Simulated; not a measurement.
**Run report: LaSb, single-point calculation**

- system: LaSb (slab, 6 atoms in the cell)
- method: DFT, PBEsol, PAW with the program's default frozen-core files, scalar-relativistic, no spin polarisation

It belongs to a series of runs on one base structure; here: vacuum of 11 Å, PAW files. Figures and captions count atoms from 1; the log counts them from 0 in places.

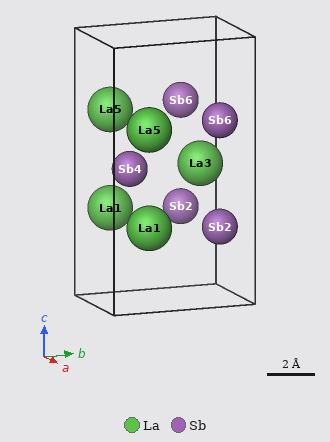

Figure 1. The structure as given in the input (spheres-only view of the cell of the calculation, with the vacuum cut short, seen slightly off an axis; atoms are numbered from 1 in the order of the input). An atom can appear more than once, as a periodic image.

Input
```yaml
crystal:
  lattice:
    - [4.5627036998, 0.0, 0.0]
    - [0.0, 6.4526374533, 0.0]
    - [0.0, 0.0, 15.6284]
  atoms:
    - { symbol: La, position: [0.0, 0.25, 0.3631138808] }
    - { symbol: Sb, position: [0.0, 0.75, 0.3519228311] }
    - { symbol: La, position: [0.5, 0.75, 0.5000000094] }
    - { symbol: Sb, position: [0.5, 0.25, 0.5000000084] }
    - { symbol: La, position: [0.0, 0.25, 0.6368861263] }
    - { symbol: Sb, position: [0.0, 0.75, 0.6480771689] }
kpoints:
  mp_grid: { grid: [7, 5, 1] }
scf:
  occupations: { method: fermi_dirac, width: 0.1 }
hamiltonian:
  xc: pbesol
  pseudopotentials: { kind: paw }
output:
  forces: true
  stress: true
  eigenvalues: true
efield:
  axis: 3
  amplitude: 0
  dipole_correction: true
```

Hardware: 2 threads of Intel Xeon (Granite Rapids), 32 GiB of memory available, shared host.

Launch command:
```bash
dft run input.yaml --threads 2 --pin off --max-ram 4096MiB --backend cpu --events-out ev --progress --plain --runs-dir out
```

Log
```
Engine: dft, x86_64-unknown-linux-gnu
Pseudopotentials: kind: paw
Pseudopotential: La, paw, valence charge 11, recommended cutoff 420 eV (normal), La.paw
Pseudopotential: Sb, paw, valence charge 15, recommended cutoff 420 eV (normal), Sb.paw
Functional definition: PBEsol
  exchange = pbesol_x
  correlation = pbesol_c
Crystal: 6 atoms, lattice volume = 460.123 Å³
Basis set: ecut = 420 eV, 9031 PW (Γ), exchange–correlation on 64×90×216 points (8 copies of the dense FFT grid, shifted against one another)
Bands: 47, of which v1, the nominal top of the filled ones, is band 39 counted from 1 (38 counted from 0)
Symmetry: 4 space group operations
k-points: 12 of 35
Non-local potential: La, projectors of the file, l = 0: 3, l = 1: 2, l = 2: 2, l = 3: 3
Non-local potential: Sb, projectors of the file, l = 0: 2, l = 1: 2, l = 2: 2, l = 3: 2
PAW form: soft (Blöchl's): semilocal exchange-correlation on the pseudo side does not see the compensation charge
PAW frozen core: La, regenerated for the run's functional, and the local potential with it (the file was generated under x = pbe(κ = 0.804, μ = 0.2195149727645171), c = pbe(β = 0.06672455060314922))
PAW frozen core: Sb, regenerated for the run's functional, and the local potential with it (the file was generated under x = pbe(κ = 0.804, μ = 0.2195149727645171), c = pbe(β = 0.06672455060314922))
PAW one-centre angular grid: La, 590 points (default); XC on 64 Gauss nodes
PAW one-centre angular grid: Sb, 590 points (default); XC on 64 Gauss nodes
Initial density: superposition of atomic densities (neutral atoms: chi_scale 0, normalization atom), corrected by the library's trained network
Initial wavefunctions: pseudopotential atomic-orbital guess
Functional: x = pbesol(κ = 0.804, μ = 0.12345679012345678), c = pbesol(β = 0.046)
SCF iter   1: F=—  HF=-37711.681540 eV  |F-HF|=—  |Δ(HF+E_count)|=         —  Δρ=2.21e-3  dr2=6.60e-2  ethr=1.77e-3  p=0.000 e·Å  D=1.09e-8 V/Å  ΔV_dip=-0.00 eV  dr2_dipole=7.74e-9  V_vac-E_F(+/−)=3.67/3.67 eV  ⟨swp⟩=8.5  Hψ=2594  notcnv=0
efield: sawtooth ramp at fractional position 0.9500 (placed from the atoms, in the widest stretch of the axis that holds none; the zero of the levels goes with the place), width 0.1000; the density the first Hamiltonian is built on has a dipole p = 0.000 e·Å; the dipole correction subtracts the counter field D = 1.09e-8 V/Å, which shifts the + side's vacuum level by -0.00 eV against the − side's; the planar-averaged density in the ramp window peaks in size at 1.7e-4 e/Å³
preconditioner: auto → LDOS  [metal: Δε(μ)=0.071 eV  Ē_g=4.225 eV  σ=0.100 eV  W_gap=0.17  n_scr=68 (ndim 8)  ℏωp=8.5 eV  f_vac=0.472  D(μ)=3.67/eV (n_scr^D=10)  β→1.0]
SCF iter   2: F=—  HF=-37711.675294 eV  |F-HF|=—  |Δ(HF+E_count)|=   6.25e-3  Δρ=1.45e-3  dr2=2.88e-2  ethr=8.46e-5  p=-0.000 e·Å  D=-3.75e-5 V/Å  ΔV_dip=0.00 eV  dr2_dipole=7.86e-9  V_vac-E_F(+/−)=3.49/3.49 eV  ⟨swp⟩=4.8  Hψ=1365  notcnv=0
SCF iter   3: F=—  HF=-37711.670175 eV  |F-HF|=—  |Δ(HF+E_count)|=   5.12e-3  Δρ=4.05e-4  dr2=1.41e-3  ethr=3.70e-5  p=-0.000 e·Å  D=-1.39e-5 V/Å  ΔV_dip=0.00 eV  dr2_dipole=2.52e-9  V_vac-E_F(+/−)=3.51/3.51 eV  ⟨swp⟩=3.7  Hψ=1119  notcnv=0
SCF iter   4: F=—  HF=-37711.669955 eV  |F-HF|=—  |Δ(HF+E_count)|=   2.20e-4  Δρ=1.60e-4  dr2=1.12e-4  ethr=1.80e-6  p=-0.000 e·Å  D=-5.96e-7 V/Å  ΔV_dip=0.00 eV  dr2_dipole=3.48e-10  V_vac-E_F(+/−)=3.50/3.50 eV  ⟨swp⟩=2.0  Hψ=1060  notcnv=0
SCF iter   5: F=—  HF=-37711.669922 eV  |F-HF|=—  |Δ(HF+E_count)|=   3.28e-5  Δρ=3.28e-5  dr2=6.62e-6  ethr=1.44e-7  p=0.000 e·Å  D=3.03e-8 V/Å  ΔV_dip=-0.00 eV  dr2_dipole=2.14e-11  V_vac-E_F(+/−)=3.49/3.49 eV  ⟨swp⟩=3.2  Hψ=1123  notcnv=0
SCF iter   6: F=—  HF=-37711.670031 eV  |F-HF|=—  |Δ(HF+E_count)|=   1.09e-4  Δρ=1.65e-5  dr2=1.91e-6  ethr=8.48e-9  p=0.000 e·Å  D=3.99e-8 V/Å  ΔV_dip=-0.00 eV  dr2_dipole=9.83e-15  V_vac-E_F(+/−)=3.49/3.49 eV  ⟨swp⟩=3.4  Hψ=1321  notcnv=0
SCF iter   7: F=-37711.670031 eV  HF=-37711.670031 eV  |F-HF|=1.68e-8  |Δ(HF+E_count)|=   4.97e-8  Δρ=3.55e-6  dr2=8.23e-8  ethr=1.28e-10  p=0.000 e·Å  D=4.06e-8 V/Å  ΔV_dip=-0.00 eV  dr2_dipole=1.24e-13  V_vac-E_F(+/−)=3.49/3.49 eV  ⟨swp⟩=16.7  Hψ=3662  notcnv=0
WARN: efield: at this solve's end the planar-averaged density reaches 1.57e-4 e/Å³ inside the ramp window [0.8860, 0.1140] (bound 1e-5 e/Å³); the window's nearer edge stands 3.72 Å from this solve's nearest atom along the axis. Its work functions, free energy, forces, stress, dipole, levels and responses can be off, and this figure does not tell by how much. The cell may have no vacuum along `efield.axis`. A short vacuum, a low `basis.ecutwfc` or `basis.ecutrho_ratio` and negative occupations (`scf.occupations.method`) can put density there. See the manual's quickstart, § The vacuum guard
SCF 1 converged in 7 iterations: F = -37711.670031 eV  dr2 = 8.23e-8
  greatest PAW one-centre occupation: 0.996 electrons in one spin orbital (limit 2), on the Sb atom at site 1 (counted from 0), in its partial waves of l = 2
SCF converged after 7 iterations
Free energy (F): -37711.670031 eV
Harris-Foulkes:  -37711.670031 eV  (|F-HF|=1.68e-8)
Internal energy: -37711.551441 eV  (E = F + TS)
E sigma→0 (E₀):  -37711.610736 eV
Entropy (-TS):   -0.118590 eV (-19.765 meV/atom)
Fermi energy:    2.499962 eV
Dipole field:    D = -0.000000 V/Å  (p = -0.000001 e·Å, saw-weighted, corrected)
Work function:   Φ+ = 3.4909 eV (in doubt: plateau slope 1.7e-2 eV/Å)   Φ− = 3.4918 eV (in doubt: plateau slope 1.2e-2 eV/Å)
Levels:          The Fermi level and band energies are counted from a zero that moves with the ramp; work functions are not
Vacuum region:   at the solve's end the planar-averaged density reaches 1.57e-4 e/Å³ inside the ramp window [0.8860, 0.1140] (bound 1e-5 e/Å³)
--- Per-component energies (eV) ---
  E_band       = -1211.725099
  E_kinetic    = 1195.572454
  E_local      = -22862.733357  (includes V_loc(G=0)·N_el)
  E_nonlocal   = 1387.516114
  E_hartree    = 10740.151365
  E_xc         = -823.684285
  E_vxc        = -726.582961  (∫ρ·V_xc dr)
  E_paw        = -29490.059639  (= ΣΔE_a)
  E_vpaw       = -1685.801110  (= ΣTr[D̂ρ^β])
  E_aug_tail   = -0.000006  (compensation charges beyond the density's cutoff)
  E_efield     = 0.000000  (sawtooth field / dipole correction)
  E_vefield    = 0.000000  (∫n·V_field dr)
  E_ewald      = 2140.181814
  E_core_change = 1.504099  (= ΣΔE_core)
  E_smearing   = -0.118590  (= −TS)
  E_closure    = -0.000000  (closes the sum)
  Σ components = -37711.670031   (vs F -37711.670031, Δ=0.00e0)
--- Forces (eV/Å), atoms counted from 1 ---
  atom   1  La     0.00000000     0.00000000     0.00306536
  atom   2  Sb     0.00000000     0.00000000     0.00268222
  atom   3  La     0.00000000     0.00000000    -0.00000045
  atom   4  Sb     0.00000000     0.00000000    -0.00000059
  atom   5  La     0.00000000     0.00000000    -0.00306489
  atom   6  Sb     0.00000000     0.00000000    -0.00268162
  max |Σ_I F_I| component: 2.97e-8 eV/Å
--- Stress (GPa, compression-positive) ---
       -0.365963       0.000000       0.000000
        0.000000      -2.226682       0.000000
        0.000000       0.000000      -0.002824
  P = ⅓ Tr σ = -0.8652 GPa (-8.652 kbar)
--- Band table (eV; the first three rows and the last of 12) ---
  k-point 0: bands = ["-30.8183", "-30.8098", "-29.9228", "-25.6578", "-25.6345", "-25.6140", "-25.6062", "-25.6034", "-25.0684", "-25.0671", "-25.0639", "-25.0636", "-25.0385", "-25.0385", "-25.0286", "-25.0284", "-25.0122", "-25.0120", "-14.7140", "-14.5517", "-14.5160", "-14.4725", "-14.3957", "-14.3641", "-13.7297", "-13.6490", "-13.5300", "-6.4831", "-5.7411", "-5.4262", "-0.1275", "0.7451", "0.7741", "0.8185", "1.6112", "1.9071", "2.0671", "2.1878", "2.3943", "2.8906", "3.3277", "3.4596", "3.5423", "3.5893", "3.7343", "3.8439", "3.8442"]
  k-point 1: bands = ["-30.8180", "-30.8095", "-29.9223", "-25.6578", "-25.6359", "-25.6140", "-25.6062", "-25.6034", "-25.0683", "-25.0671", "-25.0643", "-25.0640", "-25.0385", "-25.0385", "-25.0295", "-25.0294", "-25.0122", "-25.0120", "-14.7198", "-14.5510", "-14.5151", "-14.4722", "-14.3926", "-14.3732", "-13.7346", "-13.6406", "-13.5303", "-6.3646", "-5.6588", "-5.3196", "-0.2621", "0.1907", "0.6947", "0.9672", "1.2392", "1.4096", "1.8131", "2.0810", "2.4017", "2.7106", "3.3616", "3.5410", "3.6147", "3.7009", "3.7171", "3.8154", "3.8438"]
  k-point 2: bands = ["-30.8174", "-30.8090", "-29.9215", "-25.6578", "-25.6383", "-25.6140", "-25.6063", "-25.6034", "-25.0683", "-25.0671", "-25.0650", "-25.0646", "-25.0386", "-25.0385", "-25.0309", "-25.0309", "-25.0123", "-25.0120", "-14.7289", "-14.5499", "-14.5137", "-14.4716", "-14.3881", "-14.3875", "-13.7423", "-13.6275", "-13.5309", "-6.1505", "-5.5217", "-5.1284", "-0.5424", "-0.3630", "0.4652", "0.6187", "0.7882", "0.9957", "1.6804", "1.9375", "2.4109", "2.5206", "3.4239", "3.5903", "3.7001", "3.7341", "3.8183", "3.8282", "3.8433"]
  k-point 11: bands = ["-30.8103", "-30.8061", "-29.9163", "-25.6518", "-25.6398", "-25.6117", "-25.6061", "-25.6041", "-25.0686", "-25.0647", "-25.0629", "-25.0627", "-25.0391", "-25.0390", "-25.0320", "-25.0308", "-25.0122", "-25.0119", "-14.7013", "-14.6645", "-14.6237", "-14.5172", "-14.3897", "-14.3610", "-13.7270", "-13.6837", "-13.5947", "-5.9950", "-5.2479", "-5.0350", "-0.4158", "-0.3532", "0.4291", "0.8327", "0.8427", "0.9978", "1.0560", "1.4790", "1.5988", "3.4835", "3.5530", "3.6287", "3.7553", "3.7685", "3.7875", "3.7903", "3.8203"]
```

Results in brief

| quantity | value |
| --- | --- |
| outcome | converged |
| electrons treated | 78 |
| free energy | −37711.6700 eV |
| Fermi energy | 2.500 eV |
| largest force (length of the vector) | 0.003 eV/Å |
| wall time | 8.5 s (CPU time 16 s) |
| peak memory | 0.74 GiB |

Notes

The program warns: the density in the vacuum is higher than it should be, so vacuum levels may be off.
